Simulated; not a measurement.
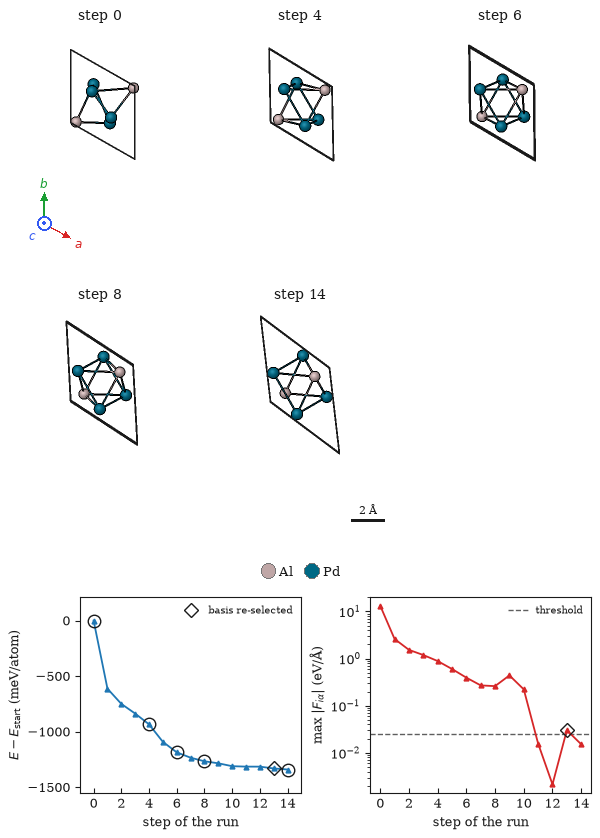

Frames of a relaxation of a crystal of AlPd₂ (a generated structure, set up in P1) (coarse preliminary run), marked on the history of the run. The picture is a ball-and-stick view of the cell of the calculation, seen along the c axis.

These are results of DFT PBE, scalar-relativistic, plane waves, PAW, not measurements.

Input file:
```yaml
crystal:
  lattice:
    - [4.6044536342, 0.0289165481, -0.0184522895]
    - [-2.2771843519, 3.9378833825, 0.0400799753]
    - [-0.022267705, 0.0429935846, 5.5093556235]
  atoms:
    - { symbol: Al, position: [0.0874068226, 0.0511077417, 0.2426529303] }
    - { symbol: Al, position: [-0.0202796164, -0.0351788053, 0.7627351497] }
    - { symbol: Pd, position: [0.3584147874, 0.7039701157, 0.2800849853] }
    - { symbol: Pd, position: [0.3323300244, 0.595538807, 0.719192155] }
    - { symbol: Pd, position: [0.6115859445, 0.2984692654, 0.247170447] }
    - { symbol: Pd, position: [0.6305420374, 0.3860928754, 0.7481643328] }
basis:
  ecutwfc: 420
kpoints:
  mp_grid: { grid: [6, 6, 4] }
hamiltonian:
  xc: pbe
scf:
  occupations: { method: gaussian, width: 0.2 }
  lower_state_search: "off"
output:
  forces: true
  stress: true
  eigenvalues: true
relax:
  adjacent_minimum: "off"
  f_tol: 0.025
  max_steps: 60
  cell: { stress_tol: 0.25 }
```

Launched with:
```bash
dft run input.yaml --threads 1 --pin off --max-ram 2560MiB --backend cpu --events-out ev --progress --plain --runs-dir out
```

Describe the path.

The run was cut off at its time limit before the relaxation converged, so the last structure is only a point on the way. The energy falls by 1340 meV per atom in 13 accepted moves (14 points after the start). Largest force component: 13 eV/Å at the start, 0.015 eV/Å at the end. Pressure: 24.48 GPa at the start and 0.93 GPa at the end. The SCF was repeated once at an unchanged geometry on a basis and grid sized afresh for the cell, which shifted the energy by 16.2 meV per atom at most. The atom that moves furthest relative to the cell is Pd5 (1.25 Å along [1 1 0]). By element the largest moves are Pd 1.25 Å, Al 0.95 Å. Cell: a 4.605 → 5.357 Å (+16.3 %), b 4.549 → 5.357 Å (+17.8 %), c 5.510 → 4.212 Å (−23.5 %), α 89.0° → 90.0°, β 90.5° → 90.0°, γ 119.7° → 133.4°. Volume −12.4 %. Near-neighbour distances that change, for instance: Pd5–Pd6 5.603 → 2.985 Å, Pd5–Pd6 (another image) 5.549 → 2.990 Å, Pd3–Pd4 5.280 → 2.990 Å, Pd3–Pd4 (another image) 4.957 → 2.984 Å. New bonds form, among them: Al1–Pd4 (3.42 → 2.57 Å), Al1–Pd4 (3.57 → 2.57 Å), Al1–Pd6 (3.49 → 2.57 Å), Al1–Pd6 (3.55 → 2.57 Å). Bonds break, among them: Al1–Pd3 (2.46 → 3.44 Å). Among the angles between lasting bonds that change: Pd6–Pd5–Pd6 165.0° → 89.7°, Al1–Al2–Al1 161.2° → 89.7°, Pd3–Pd5–Pd6 100.8° → 58.7°. Within 0.06 Å the space group is P1 at the start and I4/mmm at the end; at a tighter tolerance small leftover displacements or strains of the cell lower it. Cost: 9.8 min on 1 thread of Arm Neoverse V2, with other jobs on the host, peak memory 0.5 GiB. From step 0 to 4: Pd5 moves most (0.66 Å), volume −5.7 %, energy −934 meV per atom. From step 4 to 6: Pd atoms move most (0.33 Å), volume −4.7 %, energy −252 meV per atom. From step 6 to 8: Pd5 moves most (0.26 Å), volume −2.9 %, energy −80.6 meV per atom. From step 8 to 14: Pd atoms move most (0.20 Å), volume +0.3 %, energy −74.0 meV per atom.

```json
{"step": "0", "E − E(0), meV/atom": "0.00", "largest force component, eV/Å": "13.1813", "pressure, GPa": "24.48", "volume, Å³/atom": "16.708", "note": ""}
{"step": "1", "E − E(0), meV/atom": "-612.76", "largest force component, eV/Å": "2.6010", "pressure, GPa": "4.09", "volume, Å³/atom": "17.089", "note": ""}
{"step": "2", "E − E(0), meV/atom": "-749.71", "largest force component, eV/Å": "1.5280", "pressure, GPa": "3.92", "volume, Å³/atom": "16.498", "note": ""}
{"step": "3", "E − E(0), meV/atom": "-836.80", "largest force component, eV/Å": "1.1872", "pressure, GPa": "3.93", "volume, Å³/atom": "16.144", "note": ""}
{"step": "4", "E − E(0), meV/atom": "-933.71", "largest force component, eV/Å": "0.8851", "pressure, GPa": "3.45", "volume, Å³/atom": "15.763", "note": ""}
{"step": "5", "E − E(0), meV/atom": "-1091.28", "largest force component, eV/Å": "0.6003", "pressure, GPa": "0.50", "volume, Å³/atom": "15.414", "note": ""}
{"step": "6", "E − E(0), meV/atom": "-1185.72", "largest force component, eV/Å": "0.3937", "pressure, GPa": "1.11", "volume, Å³/atom": "15.024", "note": ""}
{"step": "7", "E − E(0), meV/atom": "-1233.97", "largest force component, eV/Å": "0.2696", "pressure, GPa": "2.52", "volume, Å³/atom": "14.701", "note": ""}
{"step": "8", "E − E(0), meV/atom": "-1266.28", "largest force component, eV/Å": "0.2601", "pressure, GPa": "2.65", "volume, Å³/atom": "14.588", "note": ""}
{"step": "9", "E − E(0), meV/atom": "-1284.31", "largest force component, eV/Å": "0.4390", "pressure, GPa": "3.86", "volume, Å³/atom": "14.436", "note": ""}
{"step": "10", "E − E(0), meV/atom": "-1310.49", "largest force component, eV/Å": "0.2220", "pressure, GPa": "-0.31", "volume, Å³/atom": "14.613", "note": ""}
{"step": "11", "E − E(0), meV/atom": "-1314.31", "largest force component, eV/Å": "0.0158", "pressure, GPa": "0.13", "volume, Å³/atom": "14.567", "note": ""}
{"step": "12", "E − E(0), meV/atom": "-1314.54", "largest force component, eV/Å": "0.0022", "pressure, GPa": "-0.01", "volume, Å³/atom": "14.572", "note": ""}
{"step": "13", "E − E(0), meV/atom": "-1330.75", "largest force component, eV/Å": "0.0303", "pressure, GPa": "1.77", "volume, Å³/atom": "14.572", "note": "same geometry, new basis"}
{"step": "14", "E − E(0), meV/atom": "-1340.26", "largest force component, eV/Å": "0.0152", "pressure, GPa": "0.93", "volume, Å³/atom": "14.634", "note": ""}
```
